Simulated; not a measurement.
## Electronic structure of CH6HfO3S in real space

```xyz
12

C    -2.0021    0.1119    1.0452
Hf    0.8298   -0.2495   -0.5782
O     1.7321   -0.0880    1.1146
O     1.6610   -1.4990   -1.7760
O     0.6162    1.5030   -1.3432
S    -1.4109   -1.1659   -0.1272
H    -2.8950   -0.2840    1.5490
H    -1.2522    0.3436    1.8164
H    -2.2800    1.0361    0.5187
H     2.2669   -0.0453    1.9032
H     2.1756   -2.0299   -2.3796
H     0.5586    2.3670   -1.7429
```

Geometry: PBE0-D4/def2-SVP; core potentials replace the inner electrons of Hf.

The calculation used isolated molecule in a Gaussian basis; Kohn-Sham density functional theory, functional PBE0.

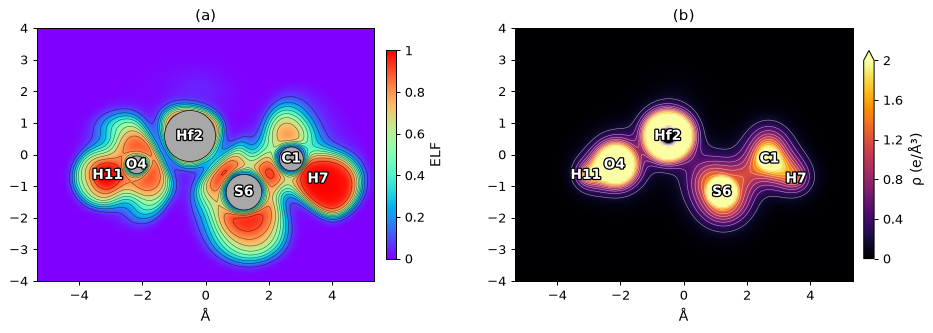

Figure 1. (a) electron localisation function; (b) electron density on the plane of atoms C1, S6 and Hf2. Grey discs cover the atomic cores in the ELF map.

What does the map show?

Answer. Atoms in the plane: C, Hf, O, S and H. C–S (1.83 Å): ρ at the midpoint is about 1.2 e/Å³; the ELF peaks at about 0.90 between the atoms; a shared electron pair. Hf–O (1.92 Å): ρ is about 0.85 e/Å³ halfway; the ELF peaks at about 0.80 in the valence shell of O, 0.6 Å from its nucleus, and drops to about 0.15 between the two atoms. Hf–S (2.46 Å): ρ is about 0.54 e/Å³ halfway; the ELF peaks at about 0.90 in the valence shell of S, 0.9 Å from its nucleus, and is about 0.50 at the midpoint. O–H (0.95 Å): ρ at the midpoint is about 3.7 e/Å³; the ELF climbs to about 1 towards the hydrogen, as it does in any bond to H (a covalent bond by its length). C–H (1.10 Å): the density is about 1.9 e/Å³ at the midpoint; the ELF climbs to about 1 towards the hydrogen (an ordinary covalent bond to hydrogen).

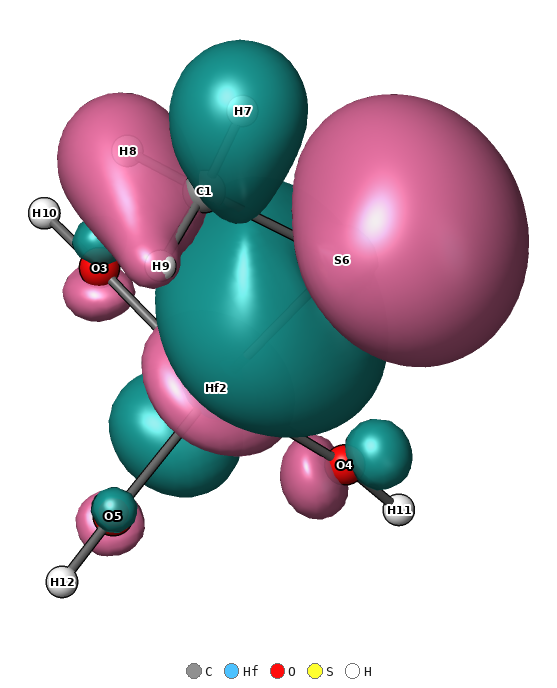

Figure 2. The HOMO−1 at ±0.08 Å⁻³ᐟ² (teal and pink are the two phases), seen at an oblique angle.

What is the character of this orbital?

Answer. It lies mainly on S6 (about 65 %), Hf2 (about 15 %) and C1 (about 5 %); largely a lone pair of S6. Its energy is −7.43 eV.

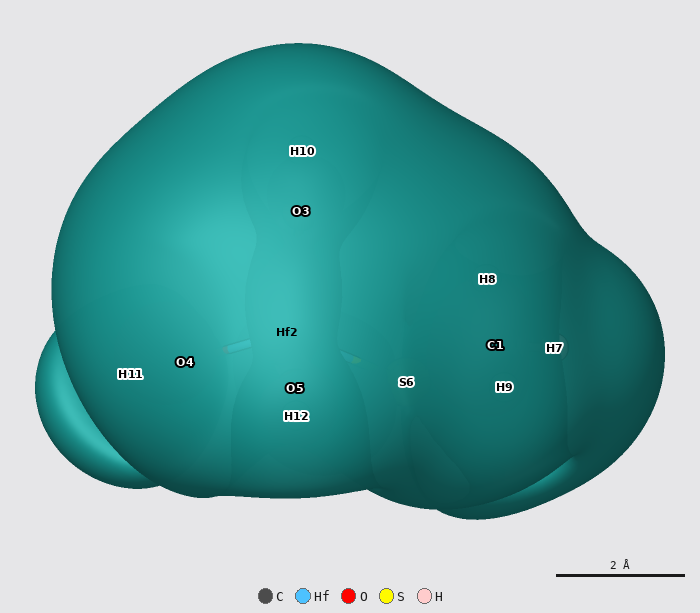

Figure 3. The LUMO at ±0.03 Å⁻³ᐟ² (teal and pink are the two phases), seen at a tilt.

Describe this orbital and give its energy.

Answer. It lies mainly on Hf2 (about 50 %), S6 (about 10 %), C1 (about 10 %) and O4 (about 5 %). Its energy is −0.32 eV.

Cost: the run behind this (12 atoms in its input) took 11 s on 2 threads of Arm Neoverse V1. Command: `dft run input.yaml --threads 2 --pin off --max-ram 6090MiB --events-out events.jsonl --progress --plain --runs-dir runs`. The host was shared, so the time is rough. The program was a development build.
